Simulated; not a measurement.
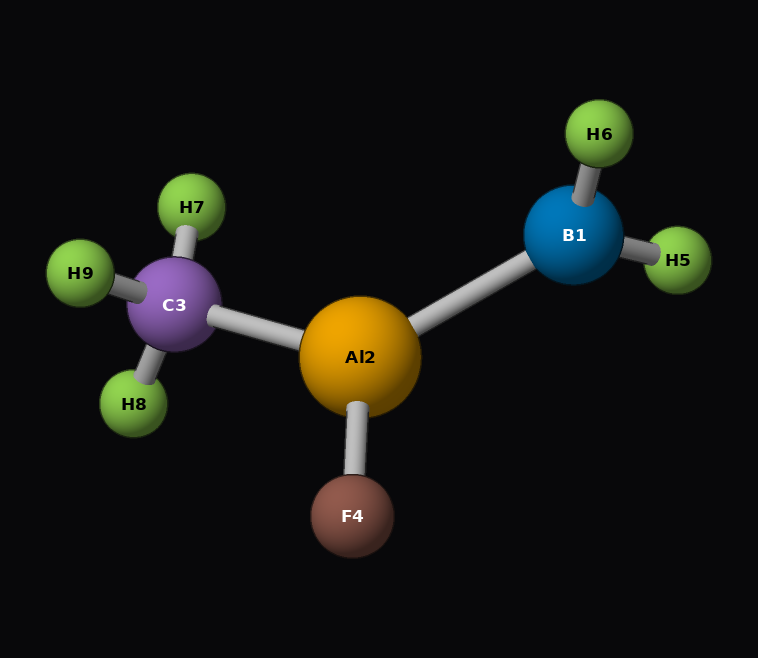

The questions are on Mulliken charges. Computed geometry: PBE0-D4/def2-TZVP optimisation. No frequency run is at hand to confirm it as a minimum. Method: RKS PBE0-D4/def2-TZVP.

List the Mulliken charges.

```
atom  value (e)
  B1      −0.16
 Al2       0.62
  C3      −0.61
  F4      −0.36
  H5       0.04
  H6       0.04
  H7       0.14
  H8       0.15
  H9       0.15
```

Mulliken values depend strongly on the basis set and can even reverse the polarity of a bond.

The PBE0-D4/def2-TZVP relaxation behind this (9 atoms in its input) needed 2.6 min (wall time) on 2 threads of Arm Neoverse V2. The host was shared, and the program was a development build.
